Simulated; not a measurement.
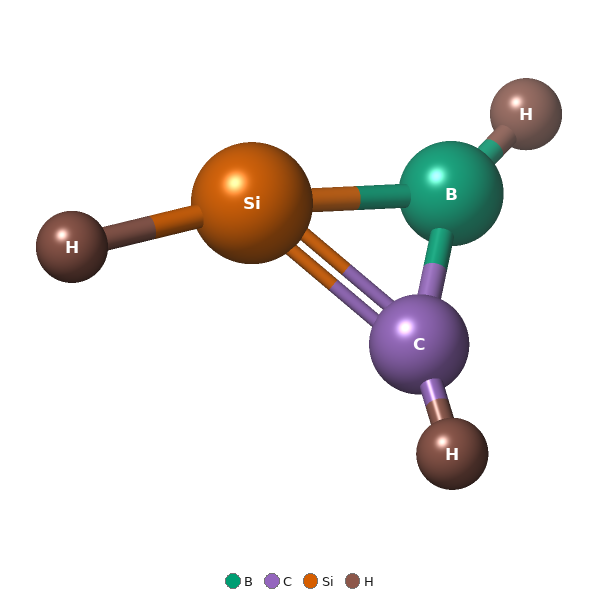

Geometry: atoms displaced at random (about 0.1 Å) from a stationary point of GFN2-xTB. Level of theory: RKS revPBE-D4/def2-TZVPP.

Predict the main results.

The species is CH3BSi (`B1C=[SiH]1`).
- dipole moment: 1.16 D

The revPBE-D4/def2-TZVPP run behind this (6 atoms in its input) took 0.85 s on 4 threads (processor not recorded). The program was a development build.
